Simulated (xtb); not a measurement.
# Geometry relaxation of C3H10BFSi (part 1 of 4)

System: C3H10BFSi, SMILES B[SiH2]CCCF.
Method: GFN2-xTB (xtb 6.7.1 later snapshot).

The geometry comes from this level: GFN2-xTB.

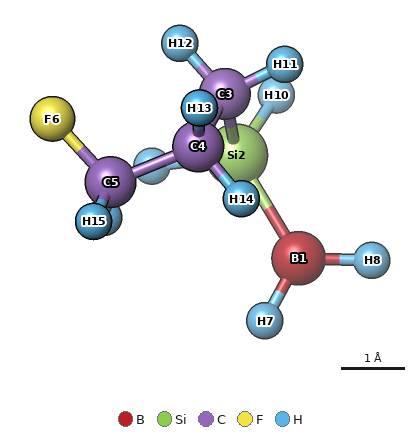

*The structure as given in the input (ball-and-stick view, seen at a tilt; atoms are numbered from 1 in the order of the input).*

Bond lengths as drawn: B–H 1.17 Å, B–Si 1.96 Å, C–C 1.52 to 1.53 Å, C–F 1.37 Å, C–H 1.09 to 1.10 Å, C–Si 1.92 Å and H–Si 1.48 Å.

**Input (coord)**
```
$coord
      2.571085776121     -0.022790097063     -3.793077174610  b
      3.084694439533      0.505520635599     -0.168110036047  si
      0.585493845193     -1.402705907787      1.656382742757  c
     -2.102017957466     -1.175712005697      0.631433087282  c
     -3.163817272371      1.482206685850      0.891723963688  c
     -3.385822297492      2.131422095965      3.397519702203  f
      1.261524469016      1.297164703727     -4.992788702090  h
      3.502380604859     -1.717477588366     -4.866195949001  h
      2.918927663881      3.150173449751      0.708023687114  h
      5.513332660379     -0.376886978295      0.880045456238  h
      1.126352359322     -3.392852078676      1.619041754534  h
      0.584397804041     -0.834994385427      3.636305495311  h
     -3.351240309411     -2.465960311808      1.656855174288  h
     -2.160127035798     -1.688659264966     -1.368161714229  h
     -5.065127418141      1.622273186207      0.083809353627  h
     -1.920018434404      2.889258963724      0.027230953456  h
$end
```

Command:
```bash
xtb coord --chrg 0 -u 0 -o vtight --gfn2 -P 1 > xtb.out
```

**The program's output**
```
* xtb version 6.7.1
   ID    Z sym.   atoms
    1    5 b      1
    2   14 si     2
    3    6 c      3-5
    4    9 f      6
    5    1 h      7-16

           -------------------------------------------------
          |                Calculation Setup                |
           -------------------------------------------------

          program call               : xtb coord --chrg 0 -u 0 -o vtight --gfn2 -P 1
          coordinate file            : coord
          omp threads                :                     1

           -------------------------------------------------
          |                 G F N 2 - x T B                 |
           -------------------------------------------------

      * Hamiltonian:
        H0-scaling (s, p, d)           1.850000    2.230000    2.230000
        zeta-weighting                 0.500000
      * Dispersion:
        s8                             2.700000
        a1                             0.520000
        a2                             5.000000
        s9                             5.000000
      * Repulsion:
        kExp                           1.500000    1.000000
        rExp                           1.000000
      * Coulomb:
        alpha                          2.000000
        third order                    shell-resolved
        anisotropic                    true
        a3                             3.000000
        a5                             4.000000
        cn-shift                       1.200000
        cn-exp                         4.000000
        max-rad                        5.000000

          ...................................................
          :                      SETUP                      :
          :.................................................:
          :  # basis functions                  40          :
          :  # atomic orbitals                  39          :
          :  # shells                           23          :
          :  # electrons                        36          :
          :  max. iterations                   250          :
          :  Hamiltonian                  GFN2-xTB          :
          :  restarted?                      false          :
          :  GBSA solvation                  false          :
          :  PC potential                    false          :
          :  electronic temp.          300.0000000     K    :
          :  accuracy                    1.0000000          :
          :  -> integral cutoff          0.2500000E+02      :
          :  -> integral neglect         0.1000000E-07      :
          :  -> SCF convergence          0.1000000E-05 Eh   :
          :  -> wf. convergence          0.1000000E-03 e    :
          :  Broyden damping             0.4000000          :
          :  net charge                          0          :
          :  unpaired electrons                  0          :
          ...................................................

 iter      E             dE          RMSdq      gap      omega  full diag
   1    -19.1766441 -0.191766E+02  0.759E+00    3.39       0.0  T
   2    -19.3590786 -0.182435E+00  0.484E+00    1.53       1.0  T
   3    -19.3642876 -0.520898E-02  0.266E+00    2.55       1.0  T
   4    -19.3655381 -0.125051E-02  0.144E+00    2.04       1.0  T
   5    -19.3749160 -0.937786E-02  0.356E-01    2.40       1.0  T
   6    -19.3750120 -0.959819E-04  0.288E-01    2.39       1.0  T
   7    -19.3751301 -0.118177E-03  0.103E-01    2.40       1.0  T
   8    -19.3751319 -0.174974E-05  0.438E-02    2.40       1.0  T
   9    -19.3751354 -0.353298E-05  0.109E-02    2.40       2.3  T
  10    -19.3751356 -0.140482E-06  0.633E-03    2.40       3.9  T
  11    -19.3751355  0.165434E-07  0.456E-03    2.40       5.5  T
  12    -19.3751356 -0.940286E-07  0.774E-04    2.40      32.3  T
  13    -19.3751356 -0.361450E-09  0.516E-04    2.40      48.4  T

   *** convergence criteria satisfied after 13 iterations ***

         #    Occupation            Energy/Eh            Energy/eV
      -------------------------------------------------------------
         1        2.0000           -0.7986724             -21.7330
       ...           ...                  ...                  ...
        12        2.0000           -0.4559020             -12.4057
        13        2.0000           -0.4511648             -12.2768
        14        2.0000           -0.4412254             -12.0064
        15        2.0000           -0.4383871             -11.9291
        16        2.0000           -0.4154640             -11.3054
        17        2.0000           -0.4000903             -10.8870
        18        2.0000           -0.3806101             -10.3569 (HOMO)
        19                         -0.2924301              -7.9574 (LUMO)
        20                         -0.1677094              -4.5636
        21                         -0.1555909              -4.2338
        22                         -0.1390415              -3.7835
        23                         -0.0650235              -1.7694
       ...                                ...                  ...
        39                          0.7373852              20.0653
      -------------------------------------------------------------
                  HL-Gap            0.0881800 Eh            2.3995 eV
             Fermi-level           -0.3365201 Eh           -9.1572 eV

 SCC (total)                   0 d,  0 h,  0 min,  0.007 sec
 SCC setup                      ...        0 min,  0.000 sec (  0.928%)
 Dispersion                     ...        0 min,  0.000 sec (  0.746%)
 classical contributions        ...        0 min,  0.000 sec (  0.142%)
 integral evaluation            ...        0 min,  0.001 sec ( 11.958%)
 iterations                     ...        0 min,  0.004 sec ( 59.210%)
 molecular gradient             ...        0 min,  0.002 sec ( 26.085%)
 printout                       ...        0 min,  0.000 sec (  0.787%)

         :::::::::::::::::::::::::::::::::::::::::::::::::::::
         ::                     SUMMARY                     ::
         :::::::::::::::::::::::::::::::::::::::::::::::::::::
         :: total energy             -19.181896148442 Eh    ::
         :: gradient norm              0.000278915302 Eh/a0 ::
         :: HOMO-LUMO gap              2.399498837064 eV    ::
         ::.................................................::
         :: SCC energy               -19.375102615265 Eh    ::
         :: -> isotropic ES            0.040143123431 Eh    ::
         :: -> anisotropic ES          0.004414287549 Eh    ::
         :: -> anisotropic XC         -0.000378599224 Eh    ::
         :: -> dispersion             -0.009917562485 Eh    ::
         :: repulsion energy           0.193206466823 Eh    ::
         :: add. restraining           0.000000000000 Eh    ::
         :: total charge               0.000000000000 e     ::
         :::::::::::::::::::::::::::::::::::::::::::::::::::::

      -----------------------------------------------------------
     |                   =====================                   |
     |                        A N C O P T                        |
     |                   =====================                   |
     |               Approximate Normal Coordinate               |
     |                Rational Function Optimizer                |
      -----------------------------------------------------------

          ...................................................
          :                      SETUP                      :
          :.................................................:
          :   optimization level         verytight          :
          :   max. optcycles                   320          :
          :   ANC micro-cycles                  20          :
          :   degrees of freedom                42          :
          :.................................................:
          :   RF solver                   davidson          :
          :   write xtbopt.log                true          :
          :   linear?                        false          :
          :   energy convergence         0.1000000E-06 Eh   :
          :   grad. convergence          0.2000000E-03 Eh/α :
          :   maximum RF displ.          1.0000000          :
          :   Hlow (freq-cutoff)         0.1000000E-01      :
          :   Hmax (freq-cutoff)         5.0000000          :
          :   S6 in model hess.         20.0000000          :
          ...................................................

generating ANC from exact Hessian ...
Using Lindh-Hessian (1995)
 Shifting diagonal of input Hessian by    9.4326824481446424E-003
 Lowest  eigenvalues of input Hessian
    0.000000    0.000000    0.000000    0.000000    0.000000    0.000000
    0.010000    0.010667    0.010963    0.012332    0.014489    0.018586
    0.020321    0.020716    0.021764    0.023725    0.027485    0.030487
 Highest eigenvalues
    1.040419    1.089802    1.129945    1.191840    1.248307    1.470443

........................................................................
.............................. CYCLE    1 ..............................
........................................................................

 iter      E             dE          RMSdq      gap      omega  full diag
   1    -19.3751356 -0.193751E+02  0.132E-04    2.40       0.0  T
   2    -19.3751356 -0.551381E-11  0.870E-05    2.40     287.2  T
   3    -19.3751356  0.415668E-12  0.373E-05    2.40     670.4  T
     SCC iter.                  ...        0 min,  0.001 sec
     gradient                   ...        0 min,  0.002 sec
 * total energy  :   -19.1818962 Eh     change       -0.3189161E-08 Eh
   gradient norm :     0.0002796 Eh/α   predicted     0.0000000E+00 (-100.00%)
   displ. norm   :     0.0106815 α      lambda       -0.1001021E-05
   maximum displ.:     0.0071134 α      in ANC's #2, #8, #3, ...

........................................................................
.............................. CYCLE    2 ..............................
........................................................................

 iter      E             dE          RMSdq      gap      omega  full diag
   1    -19.3750947 -0.193751E+02  0.297E-02    2.40       0.0  T
   2    -19.3750947 -0.217093E-07  0.187E-02    2.40       1.3  T
   3    -19.3750947 -0.500704E-08  0.208E-03    2.40      12.0  T
   4    -19.3750947 -0.744533E-08  0.129E-03    2.40      19.4  T
   5    -19.3750947 -0.648015E-10  0.313E-04    2.40      79.8  T
   6    -19.3750947 -0.900933E-10  0.138E-04    2.40     181.2  T
     SCC iter.                  ...        0 min,  0.002 sec
     gradient                   ...        0 min,  0.002 sec
 * total energy  :   -19.1818964 Eh     change       -0.2265142E-06 Eh
   gradient norm :     0.0003355 Eh/α   predicted    -0.5005864E-06 ( 121.00%)
   displ. norm   :     0.0150399 α      lambda       -0.1473891E-05
   maximum displ.:     0.0111580 α      in ANC's #2, #5, #4, ...

........................................................................
.............................. CYCLE    3 ..............................
........................................................................

 iter      E             dE          RMSdq      gap      omega  full diag
   1    -19.3750503 -0.193751E+02  0.388E-02    2.40       0.0  T
   2    -19.3750503 -0.391020E-07  0.241E-02    2.40       1.0  T
   3    -19.3750503  0.496880E-08  0.242E-03    2.40      10.3  T
   4    -19.3750503 -0.229750E-07  0.105E-03    2.40      23.9  T
   5    -19.3750503 -0.859650E-10  0.346E-04    2.40      72.2  T
   6    -19.3750503 -0.107708E-09  0.181E-04    2.40     137.8  T
     SCC iter.                  ...        0 min,  0.002 sec
     gradient                   ...        0 min,  0.002 sec
 * total energy  :   -19.1818970 Eh     change       -0.6258177E-06 Eh
   gradient norm :     0.0004871 Eh/α   predicted    -0.7353743E-06 (  17.51%)
   displ. norm   :     0.0107802 α      lambda       -0.1335344E-05
   maximum displ.:     0.0069719 α      in ANC's #2, #5, #3, ...

........................................................................
.............................. CYCLE    4 ..............................
........................................................................

 iter      E             dE          RMSdq      gap      omega  full diag
   1    -19.3750717 -0.193751E+02  0.251E-02    2.40       0.0  T
   2    -19.3750717 -0.837144E-08  0.156E-02    2.40       1.6  T
   3    -19.3750717 -0.220844E-09  0.110E-03    2.40      22.7  T
   4    -19.3750717 -0.311233E-08  0.947E-04    2.40      26.4  T
   5    -19.3750717 -0.777938E-09  0.249E-04    2.40     100.6  T
     SCC iter.                  ...        0 min,  0.001 sec
     gradient                   ...        0 min,  0.002 sec
 * total energy  :   -19.1818982 Eh     change       -0.1224425E-05 Eh
   gradient norm :     0.0001985 Eh/α   predicted    -0.6678546E-06 ( -45.46%)
   displ. norm   :     0.0189291 α      lambda       -0.8206832E-06
   maximum displ.:     0.0131575 α      in ANC's #2, #5, #3, ...

........................................................................
.............................. CYCLE    5 ..............................
........................................................................

 iter      E             dE          RMSdq      gap      omega  full diag
   1    -19.3751064 -0.193751E+02  0.438E-02    2.40       0.0  T
   2    -19.3751064 -0.114415E-07  0.270E-02    2.40       1.0  T
   3    -19.3751064 -0.536981E-08  0.938E-04    2.40      26.6  T
   4    -19.3751064 -0.732779E-09  0.692E-04    2.40      36.2  T
     SCC iter.                  ...        0 min,  0.001 sec
     gradient                   ...        0 min,  0.002 sec
 * total energy  :   -19.1818992 Eh     change       -0.9803170E-06 Eh
   gradient norm :     0.0001387 Eh/α   predicted    -0.4097862E-06 ( -58.20%)
   displ. norm   :     0.0372078 α      lambda       -0.1145632E-05
   maximum displ.:     0.0248762 α      in ANC's #2, #3, #5, ...

........................................................................
.............................. CYCLE    6 ..............................
........................................................................
```

The xtb run behind this (16 atoms in its input) took 0.09 s of wall time on one thread of Arm Neoverse V2. The host was shared with other jobs.
